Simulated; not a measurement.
## Molecular dynamics of SnH₄Cl₂O (part 1 of 3)

- system: SnH₄Cl₂O
- method: RKS PBE0/def2-SVP

It belongs to a series of runs on one base structure; here: dynamics from the highest image of the converged band. Figures and captions count atoms from 1; the log counts them from 0 in places.

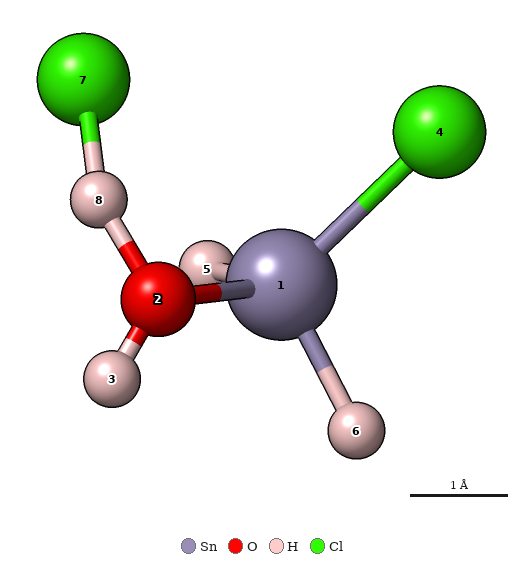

Fig. 1: The starting structure (ball-and-stick view, seen at a tilt; atoms are numbered from 1 in the order of the input). Sticks mark near contacts. Bond lengths as drawn: Cl–H 1.51 Å, Cl–Sn 2.33 Å, H–O 0.97 to 1.24 Å, H–Sn 1.70 to 1.72 Å and O–Sn 2.09 Å.

The input:
```yaml
crystal:
  periodic: [false, false, false]
  atoms:
    - { symbol: Sn, position_ang: [-0.022487, 0.069076, -0.083807] }
    - { symbol: O, position_ang: [0.15667, 0.025882, 1.9983] }
    - { symbol: H, position_ang: [-0.623402, -0.154048, 2.53985] }
    - { symbol: Cl, position_ang: [2.046121, -0.49109, -0.996143] }
    - { symbol: H, position_ang: [-0.776652, 1.446244, -0.724376] }
    - { symbol: H, position_ang: [-0.945933, -1.373088, -0.203909] }
    - { symbol: Cl, position_ang: [1.341328, 2.318581, 1.34762] }
    - { symbol: H, position_ang: [0.707657, 1.133141, 2.043264] }
basis:
  gaussian: { orbitals: def2-SVP }
hamiltonian:
  xc: pbe0
md:
  timestep: 0.5
  n_steps: 200
  ensemble: nve
  temperature: 100.0
  initial_velocities: maxwell_boltzmann
  seed: 7630
```

Run on 2 threads of Intel Xeon @ 2.50GHz (Skylake/Cascade Lake), 32 GiB of memory available, shared host.

Launched with:
```bash
dft run input.yaml --threads 2 --pin off --max-ram 3072MiB --backend cpu --events-out ev --progress --plain --runs-dir out
```

Log:
```
Engine: dft, x86_64-unknown-linux-gnu
Functional definition: PBE0
  parameter a = 0.25
  parameter kappa = 0.804
  parameter beta = 0.06672455060314922
  exchange = (1 - a)*pbe_x(kappa = kappa, mu = beta*pi^2/3) + a*exact_x
  correlation = pbe_c(beta = beta)
1069 factors; integrals over basis functions are off by at most 3.6e-4 eV
mean field evaluation 1: about -32966.6344 eV, gradient 4.4e1 eV
mean field evaluation 2: about -32959.8532 eV, gradient 7.4e1 eV
mean field evaluation 4: about -32970.1889 eV, gradient 2.5e0 eV
mean field evaluation 8: about -32970.2063 eV, gradient 1.5e-1 eV
mean field -32970.20634509 eV, -1211.6327351734 hartree, gradient 5.2e-5 eV, S^2 0.000000; 0 other end points of the search recorded, 0 dependent functions left out
the calculation of the forces begins
reference -32970.20637289 eV, -1211.6327361953 hartree; 34, 34 occupied and 62, 62 virtual orbitals, 1069 factors
md step     0: t =     0.00 fs  T =   100.0 K  F+E_penalty+E_count = -32970.20634509 eV  E_kin = 0.077556 eV  conserved = -32970.12878909 eV  (24 SCF iters)
these checks for a lower state are left out or cut short: starts, cluster_reference, orbital_swaps, neighbouring_geometries, increment
1069 factors; integrals over basis functions are off by at most 3.6e-4 eV
mean field evaluation 16: about -32970.2006 eV, gradient 9.2e-1 eV
mean field -32970.20248608 eV, -1211.6325933574 hartree, gradient 8.8e-6 eV, S^2 0.000000; 0 other end points of the search recorded, 0 dependent functions left out
the calculation of the forces begins
reference -32970.20251389 eV, -1211.6325943794 hartree; 34, 34 occupied and 62, 62 virtual orbitals, 1069 factors
md step     1: t =     0.50 fs  T =    95.1 K  F+E_penalty+E_count = -32970.20248608 eV  E_kin = 0.073780 eV  conserved = -32970.12870566 eV  (28 SCF iters)
[... from here on the SCF iterations and repeated set-up lines of each step are left out, up to the last step ...]
md step     2: t =     1.00 fs  T =    83.1 K  F+E_penalty+E_count = -32970.19284819 eV  E_kin = 0.064427 eV  conserved = -32970.12842137 eV  (28 SCF iters)
md step     3: t =     1.50 fs  T =    69.4 K  F+E_penalty+E_count = -32970.18191453 eV  E_kin = 0.053831 eV  conserved = -32970.12808327 eV  (28 SCF iters)
md step     4: t =     2.00 fs  T =    60.6 K  F+E_penalty+E_count = -32970.17488400 eV  E_kin = 0.046978 eV  conserved = -32970.12790587 eV  (28 SCF iters)
md step     5: t =     2.50 fs  T =    59.9 K  F+E_penalty+E_count = -32970.17446476 eV  E_kin = 0.046460 eV  conserved = -32970.12800429 eV  (22 SCF iters)
md step     6: t =     3.00 fs  T =    65.6 K  F+E_penalty+E_count = -32970.17917474 eV  E_kin = 0.050881 eV  conserved = -32970.12829388 eV  (28 SCF iters)
md step     7: t =     3.50 fs  T =    72.2 K  F+E_penalty+E_count = -32970.18458463 eV  E_kin = 0.056017 eV  conserved = -32970.12856795 eV  (28 SCF iters)
md step     8: t =     4.00 fs  T =    74.4 K  F+E_penalty+E_count = -32970.18639585 eV  E_kin = 0.057730 eV  conserved = -32970.12866585 eV  (28 SCF iters)
md step     9: t =     4.50 fs  T =    70.1 K  F+E_penalty+E_count = -32970.18292472 eV  E_kin = 0.054362 eV  conserved = -32970.12856254 eV  (28 SCF iters)
md step    10: t =     5.00 fs  T =    60.9 K  F+E_penalty+E_count = -32970.17559455 eV  E_kin = 0.047255 eV  conserved = -32970.12833981 eV  (28 SCF iters)
md step    11: t =     5.50 fs  T =    51.1 K  F+E_penalty+E_count = -32970.16775937 eV  E_kin = 0.039648 eV  conserved = -32970.12811124 eV  (28 SCF iters)
md step    12: t =     6.00 fs  T =    45.1 K  F+E_penalty+E_count = -32970.16294988 eV  E_kin = 0.034982 eV  conserved = -32970.12796834 eV  (22 SCF iters)
md step    13: t =     6.50 fs  T =    45.7 K  F+E_penalty+E_count = -32970.16340156 eV  E_kin = 0.035441 eV  conserved = -32970.12796069 eV  (22 SCF iters)
md step    14: t =     7.00 fs  T =    53.0 K  F+E_penalty+E_count = -32970.16923362 eV  E_kin = 0.041140 eV  conserved = -32970.12809386 eV  (28 SCF iters)
md step    15: t =     7.50 fs  T =    64.5 K  F+E_penalty+E_count = -32970.17835340 eV  E_kin = 0.050023 eV  conserved = -32970.12833043 eV  (28 SCF iters)
md step    16: t =     8.00 fs  T =    75.4 K  F+E_penalty+E_count = -32970.18708425 eV  E_kin = 0.058495 eV  conserved = -32970.12858876 eV  (28 SCF iters)
md step    17: t =     8.50 fs  T =    80.9 K  F+E_penalty+E_count = -32970.19148817 eV  E_kin = 0.062732 eV  conserved = -32970.12875589 eV  (25 SCF iters)
md step    18: t =     9.00 fs  T =    77.9 K  F+E_penalty+E_count = -32970.18914062 eV  E_kin = 0.060412 eV  conserved = -32970.12872821 eV  (28 SCF iters)
md step    19: t =     9.50 fs  T =    67.3 K  F+E_penalty+E_count = -32970.18067212 eV  E_kin = 0.052187 eV  conserved = -32970.12848493 eV  (28 SCF iters)
md step    20: t =    10.00 fs  T =    53.9 K  F+E_penalty+E_count = -32970.16997521 eV  E_kin = 0.041831 eV  conserved = -32970.12814409 eV  (28 SCF iters)
md step    21: t =    10.50 fs  T =    44.4 K  F+E_penalty+E_count = -32970.16232676 eV  E_kin = 0.034408 eV  conserved = -32970.12791890 eV  (28 SCF iters)
md step    22: t =    11.00 fs  T =    42.8 K  F+E_penalty+E_count = -32970.16117917 eV  E_kin = 0.033219 eV  conserved = -32970.12795986 eV  (28 SCF iters)
md step    23: t =    11.50 fs  T =    48.6 K  F+E_penalty+E_count = -32970.16593286 eV  E_kin = 0.037708 eV  conserved = -32970.12822457 eV  (28 SCF iters)
md step    24: t =    12.00 fs  T =    56.8 K  F+E_penalty+E_count = -32970.17255729 eV  E_kin = 0.044039 eV  conserved = -32970.12851815 eV  (28 SCF iters)
md step    25: t =    12.50 fs  T =    61.7 K  F+E_penalty+E_count = -32970.17648106 eV  E_kin = 0.047822 eV  conserved = -32970.12865874 eV  (28 SCF iters)
md step    26: t =    13.00 fs  T =    60.3 K  F+E_penalty+E_count = -32970.17537299 eV  E_kin = 0.046779 eV  conserved = -32970.12859354 eV  (28 SCF iters)
md step    27: t =    13.50 fs  T =    53.7 K  F+E_penalty+E_count = -32970.17005613 eV  E_kin = 0.041667 eV  conserved = -32970.12838920 eV  (28 SCF iters)
md step    28: t =    14.00 fs  T =    45.7 K  F+E_penalty+E_count = -32970.16357887 eV  E_kin = 0.035420 eV  conserved = -32970.12815863 eV  (28 SCF iters)
md step    29: t =    14.50 fs  T =    40.6 K  F+E_penalty+E_count = -32970.15948947 eV  E_kin = 0.031490 eV  conserved = -32970.12799954 eV  (28 SCF iters)
md step    30: t =    15.00 fs  T =    41.7 K  F+E_penalty+E_count = -32970.16027487 eV  E_kin = 0.032306 eV  conserved = -32970.12796872 eV  (28 SCF iters)
md step    31: t =    15.50 fs  T =    49.4 K  F+E_penalty+E_count = -32970.16642105 eV  E_kin = 0.038342 eV  conserved = -32970.12807858 eV  (28 SCF iters)
md step    32: t =    16.00 fs  T =    61.8 K  F+E_penalty+E_count = -32970.17619829 eV  E_kin = 0.047899 eV  conserved = -32970.12829923 eV  (28 SCF iters)
md step    33: t =    16.50 fs  T =    74.3 K  F+E_penalty+E_count = -32970.18616306 eV  E_kin = 0.057606 eV  conserved = -32970.12855740 eV  (28 SCF iters)
md step    34: t =    17.00 fs  T =    82.0 K  F+E_penalty+E_count = -32970.19235450 eV  E_kin = 0.063609 eV  conserved = -32970.12874506 eV  (28 SCF iters)
md step    35: t =    17.50 fs  T =    81.6 K  F+E_penalty+E_count = -32970.19200484 eV  E_kin = 0.063252 eV  conserved = -32970.12875324 eV  (26 SCF iters)
md step    36: t =    18.00 fs  T =    73.0 K  F+E_penalty+E_count = -32970.18518300 eV  E_kin = 0.056643 eV  conserved = -32970.12854028 eV  (28 SCF iters)
md step    37: t =    18.50 fs  T =    60.8 K  F+E_penalty+E_count = -32970.17532683 eV  E_kin = 0.047130 eV  conserved = -32970.12819724 eV  (28 SCF iters)
md step    38: t =    19.00 fs  T =    51.4 K  F+E_penalty+E_count = -32970.16775821 eV  E_kin = 0.039829 eV  conserved = -32970.12792943 eV  (28 SCF iters)
md step    39: t =    19.50 fs  T =    49.8 K  F+E_penalty+E_count = -32970.16657369 eV  E_kin = 0.038659 eV  conserved = -32970.12791432 eV  (22 SCF iters)
md step    40: t =    20.00 fs  T =    56.6 K  F+E_penalty+E_count = -32970.17201391 eV  E_kin = 0.043863 eV  conserved = -32970.12815084 eV  (22 SCF iters)
md step    41: t =    20.50 fs  T =    67.1 K  F+E_penalty+E_count = -32970.18047479 eV  E_kin = 0.052012 eV  conserved = -32970.12846251 eV  (28 SCF iters)
md step    42: t =    21.00 fs  T =    75.4 K  F+E_penalty+E_count = -32970.18711787 eV  E_kin = 0.058467 eV  conserved = -32970.12865046 eV  (28 SCF iters)
md step    43: t =    21.50 fs  T =    77.7 K  F+E_penalty+E_count = -32970.18888707 eV  E_kin = 0.060256 eV  conserved = -32970.12863076 eV  (28 SCF iters)
md step    44: t =    22.00 fs  T =    74.1 K  F+E_penalty+E_count = -32970.18588479 eV  E_kin = 0.057436 eV  conserved = -32970.12844890 eV  (28 SCF iters)
md step    45: t =    22.50 fs  T =    67.8 K  F+E_penalty+E_count = -32970.18078057 eV  E_kin = 0.052568 eV  conserved = -32970.12821295 eV  (28 SCF iters)
md step    46: t =    23.00 fs  T =    63.4 K  F+E_penalty+E_count = -32970.17718042 eV  E_kin = 0.049154 eV  conserved = -32970.12802670 eV  (22 SCF iters)
md step    47: t =    23.50 fs  T =    64.5 K  F+E_penalty+E_count = -32970.17798332 eV  E_kin = 0.050026 eV  conserved = -32970.12795687 eV  (21 SCF iters)
md step    48: t =    24.00 fs  T =    72.5 K  F+E_penalty+E_count = -32970.18428211 eV  E_kin = 0.056254 eV  conserved = -32970.12802764 eV  (22 SCF iters)
md step    49: t =    24.50 fs  T =    86.1 K  F+E_penalty+E_count = -32970.19496105 eV  E_kin = 0.066740 eV  conserved = -32970.12822068 eV  (28 SCF iters)
md step    50: t =    25.00 fs  T =   101.3 K  F+E_penalty+E_count = -32970.20700086 eV  E_kin = 0.078526 eV  conserved = -32970.12847502 eV  (28 SCF iters)
md step    51: t =    25.50 fs  T =   113.2 K  F+E_penalty+E_count = -32970.21648005 eV  E_kin = 0.087788 eV  conserved = -32970.12869161 eV  (28 SCF iters)
md step    52: t =    26.00 fs  T =   117.9 K  F+E_penalty+E_count = -32970.22015857 eV  E_kin = 0.091400 eV  conserved = -32970.12875816 eV  (28 SCF iters)
md step    53: t =    26.50 fs  T =   114.2 K  F+E_penalty+E_count = -32970.21719430 eV  E_kin = 0.088585 eV  conserved = -32970.12860904 eV  (28 SCF iters)
md step    54: t =    27.00 fs  T =   105.4 K  F+E_penalty+E_count = -32970.21005732 eV  E_kin = 0.081760 eV  conserved = -32970.12829690 eV  (28 SCF iters)
md step    55: t =    27.50 fs  T =    97.5 K  F+E_penalty+E_count = -32970.20362234 eV  E_kin = 0.075620 eV  conserved = -32970.12800220 eV  (27 SCF iters)
md step    56: t =    28.00 fs  T =    96.0 K  F+E_penalty+E_count = -32970.20240554 eV  E_kin = 0.074484 eV  conserved = -32970.12792162 eV  (28 SCF iters)
md step    57: t =    28.50 fs  T =   102.6 K  F+E_penalty+E_count = -32970.20764315 eV  E_kin = 0.079537 eV  conserved = -32970.12810582 eV  (28 SCF iters)
md step    58: t =    29.00 fs  T =   113.6 K  F+E_penalty+E_count = -32970.21654769 eV  E_kin = 0.088133 eV  conserved = -32970.12841463 eV  (28 SCF iters)
md step    59: t =    29.50 fs  T =   123.4 K  F+E_penalty+E_count = -32970.22437276 eV  E_kin = 0.095731 eV  conserved = -32970.12864198 eV  (28 SCF iters)
md step    60: t =    30.00 fs  T =   127.4 K  F+E_penalty+E_count = -32970.22750966 eV  E_kin = 0.098839 eV  conserved = -32970.12867032 eV  (28 SCF iters)
md step    61: t =    30.50 fs  T =   124.9 K  F+E_penalty+E_count = -32970.22534911 eV  E_kin = 0.096832 eV  conserved = -32970.12851707 eV  (28 SCF iters)
md step    62: t =    31.00 fs  T =   118.4 K  F+E_penalty+E_count = -32970.22012278 eV  E_kin = 0.091841 eV  conserved = -32970.12828134 eV  (29 SCF iters)
md step    63: t =    31.50 fs  T =   112.6 K  F+E_penalty+E_count = -32970.21542867 eV  E_kin = 0.087356 eV  conserved = -32970.12807264 eV  (28 SCF iters)
md step    64: t =    32.00 fs  T =   111.6 K  F+E_penalty+E_count = -32970.21451408 eV  E_kin = 0.086545 eV  conserved = -32970.12796921 eV  (29 SCF iters)
md step    65: t =    32.50 fs  T =   117.3 K  F+E_penalty+E_count = -32970.21900253 eV  E_kin = 0.090996 eV  conserved = -32970.12800637 eV  (29 SCF iters)
md step    66: t =    33.00 fs  T =   129.1 K  F+E_penalty+E_count = -32970.22830534 eV  E_kin = 0.100129 eV  conserved = -32970.12817624 eV  (28 SCF iters)
md step    67: t =    33.50 fs  T =   143.5 K  F+E_penalty+E_count = -32970.23975468 eV  E_kin = 0.111328 eV  conserved = -32970.12842692 eV  (28 SCF iters)
md step    68: t =    34.00 fs  T =   155.8 K  F+E_penalty+E_count = -32970.24946344 eV  E_kin = 0.120799 eV  conserved = -32970.12866428 eV  (28 SCF iters)
md step    69: t =    34.50 fs  T =   161.3 K  F+E_penalty+E_count = -32970.25384491 eV  E_kin = 0.125074 eV  conserved = -32970.12877077 eV  (28 SCF iters)
md step    70: t =    35.00 fs  T =   158.3 K  F+E_penalty+E_count = -32970.25143055 eV  E_kin = 0.122770 eV  conserved = -32970.12866035 eV  (28 SCF iters)
md step    71: t =    35.50 fs  T =   149.3 K  F+E_penalty+E_count = -32970.24411017 eV  E_kin = 0.115754 eV  conserved = -32970.12835625 eV  (28 SCF iters)
md step    72: t =    36.00 fs  T =   140.1 K  F+E_penalty+E_count = -32970.23666157 eV  E_kin = 0.108638 eV  conserved = -32970.12802339 eV  (29 SCF iters)
md step    73: t =    36.50 fs  T =   137.1 K  F+E_penalty+E_count = -32970.23419504 eV  E_kin = 0.106316 eV  conserved = -32970.12787871 eV  (23 SCF iters)
md step    74: t =    37.00 fs  T =   143.0 K  F+E_penalty+E_count = -32970.23891644 eV  E_kin = 0.110899 eV  conserved = -32970.12801763 eV  (22 SCF iters)
md step    75: t =    37.50 fs  T =   155.2 K  F+E_penalty+E_count = -32970.24872230 eV  E_kin = 0.120393 eV  conserved = -32970.12832924 eV  (26 SCF iters)
md step    76: t =    38.00 fs  T =   167.9 K  F+E_penalty+E_count = -32970.25882752 eV  E_kin = 0.130229 eV  conserved = -32970.12859820 eV  (28 SCF iters)
md step    77: t =    38.50 fs  T =   175.8 K  F+E_penalty+E_count = -32970.26498376 eV  E_kin = 0.136308 eV  conserved = -32970.12867532 eV  (29 SCF iters)
md step    78: t =    39.00 fs  T =   177.0 K  F+E_penalty+E_count = -32970.26580585 eV  E_kin = 0.137253 eV  conserved = -32970.12855262 eV  (28 SCF iters)
md step    79: t =    39.50 fs  T =   173.7 K  F+E_penalty+E_count = -32970.26300984 eV  E_kin = 0.134688 eV  conserved = -32970.12832217 eV  (29 SCF iters)
md step    80: t =    40.00 fs  T =   170.2 K  F+E_penalty+E_count = -32970.26007489 eV  E_kin = 0.131977 eV  conserved = -32970.12809838 eV  (29 SCF iters)
md step    81: t =    40.50 fs  T =   170.8 K  F+E_penalty+E_count = -32970.26046278 eV  E_kin = 0.132493 eV  conserved = -32970.12796929 eV  (29 SCF iters)
md step    82: t =    41.00 fs  T =   178.2 K  F+E_penalty+E_count = -32970.26619806 eV  E_kin = 0.138219 eV  conserved = -32970.12797895 eV  (29 SCF iters)
md step    83: t =    41.50 fs  T =   192.1 K  F+E_penalty+E_count = -32970.27712748 eV  E_kin = 0.148998 eV  conserved = -32970.12812914 eV  (28 SCF iters)
md step    84: t =    42.00 fs  T =   209.6 K  F+E_penalty+E_count = -32970.29089911 eV  E_kin = 0.162522 eV  conserved = -32970.12837694 eV  (28 SCF iters)
md step    85: t =    42.50 fs  T =   225.7 K  F+E_penalty+E_count = -32970.30366875 eV  E_kin = 0.175032 eV  conserved = -32970.12863679 eV  (28 SCF iters)
md step    86: t =    43.00 fs  T =   235.6 K  F+E_penalty+E_count = -32970.31149020 eV  E_kin = 0.182698 eV  conserved = -32970.12879258 eV  (29 SCF iters)
md step    87: t =    43.50 fs  T =   236.5 K  F+E_penalty+E_count = -32970.31213123 eV  E_kin = 0.183389 eV  conserved = -32970.12874252 eV  (28 SCF iters)
md step    88: t =    44.00 fs  T =   229.6 K  F+E_penalty+E_count = -32970.30657813 eV  E_kin = 0.178103 eV  conserved = -32970.12847470 eV  (29 SCF iters)
md step    89: t =    44.50 fs  T =   220.5 K  F+E_penalty+E_count = -32970.29910086 eV  E_kin = 0.170981 eV  conserved = -32970.12812000 eV  (28 SCF iters)
md step    90: t =    45.00 fs  T =   215.7 K  F+E_penalty+E_count = -32970.29518636 eV  E_kin = 0.167289 eV  conserved = -32970.12789774 eV  (28 SCF iters)
md step    91: t =    45.50 fs  T =   219.6 K  F+E_penalty+E_count = -32970.29824289 eV  E_kin = 0.170291 eV  conserved = -32970.12795180 eV  (29 SCF iters)
md step    92: t =    46.00 fs  T =   231.1 K  F+E_penalty+E_count = -32970.30747531 eV  E_kin = 0.179249 eV  conserved = -32970.12822635 eV  (29 SCF iters)
md step    93: t =    46.50 fs  T =   245.2 K  F+E_penalty+E_count = -32970.31869934 eV  E_kin = 0.190179 eV  conserved = -32970.12852037 eV  (29 SCF iters)
md step    94: t =    47.00 fs  T =   256.2 K  F+E_penalty+E_count = -32970.32732353 eV  E_kin = 0.198667 eV  conserved = -32970.12865676 eV  (26 SCF iters)
md step    95: t =    47.50 fs  T =   261.1 K  F+E_penalty+E_count = -32970.33106783 eV  E_kin = 0.202478 eV  conserved = -32970.12859015 eV  (28 SCF iters)
md step    96: t =    48.00 fs  T =   260.9 K  F+E_penalty+E_count = -32970.33076876 eV  E_kin = 0.202379 eV  conserved = -32970.12839026 eV  (28 SCF iters)
md step    97: t =    48.50 fs  T =   259.5 K  F+E_penalty+E_count = -32970.32940283 eV  E_kin = 0.201235 eV  conserved = -32970.12816767 eV  (28 SCF iters)
md step    98: t =    49.00 fs  T =   260.9 K  F+E_penalty+E_count = -32970.33039139 eV  E_kin = 0.202375 eV  conserved = -32970.12801597 eV  (22 SCF iters)
md step    99: t =    49.50 fs  T =   268.3 K  F+E_penalty+E_count = -32970.33610101 eV  E_kin = 0.208112 eV  conserved = -32970.12798910 eV  (22 SCF iters)
md step   100: t =    50.00 fs  T =   282.2 K  F+E_penalty+E_count = -32970.34695140 eV  E_kin = 0.218853 eV  conserved = -32970.12809878 eV  (28 SCF iters)
md step   101: t =    50.50 fs  T =   300.3 K  F+E_penalty+E_count = -32970.36121561 eV  E_kin = 0.232900 eV  conserved = -32970.12831552 eV  (28 SCF iters)
md step   102: t =    51.00 fs  T =   318.4 K  F+E_penalty+E_count = -32970.37551143 eV  E_kin = 0.246943 eV  conserved = -32970.12856802 eV  (28 SCF iters)
md step   103: t =    51.50 fs  T =   331.7 K  F+E_penalty+E_count = -32970.38597097 eV  E_kin = 0.257221 eV  conserved = -32970.12875013 eV  (28 SCF iters)
md step   104: t =    52.00 fs  T =   336.7 K  F+E_penalty+E_count = -32970.38992085 eV  E_kin = 0.261166 eV  conserved = -32970.12875458 eV  (29 SCF iters)
```

Timing: the PBE0/def2-SVP dynamics run behind this (8 atoms in its input) needed 11 min (wall time) on 2 threads of Intel Xeon Platinum 8259CL (Skylake/Cascade Lake). The machine was shared, and the program was a development build.
